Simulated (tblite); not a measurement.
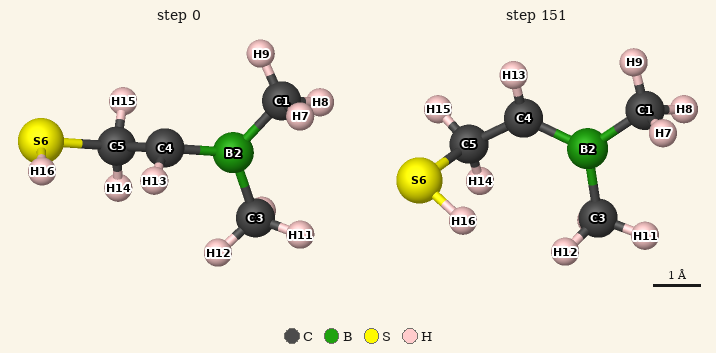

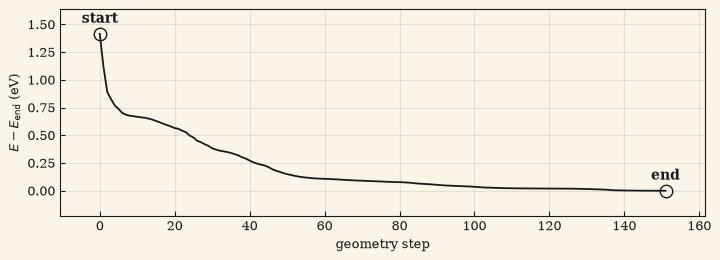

First and last geometry of a relaxation of C4H10BS (multiplicity 2), with the history of the run. The picture is a ball-and-stick view, seen at a tilt.

Computed with tblite, GFN2-xTB geometry optimisation, gas phase. 

Question: Read the history and describe the run.

Answer: It converged. An H atom moves most after the best rigid fit: 2.40 Å. By element the largest moves are H 2.40 Å, S 1.01 Å, C 0.86 Å, B 0.15 Å. Some distances before and after: H–S 1.404 → 1.332 Å, B–C 1.578 → 1.516 Å, C–C 1.522 → 1.463 Å, C–S 1.815 → 1.871 Å. Among the angles between lasting bonds that change: C–S–H 111.2° → 95.3°, B–C–C 110.6° → 125.4°, C–C–H 108.2° → 114.5°. Among other motions, groups turn about B–C by about 35°, C–S by about 30°, B–C by about 25°. The energy falls by 1.415 eV in 151 geometry steps. The run took 0.93 s on 1 thread of Arm Neoverse V1, on a shared host.
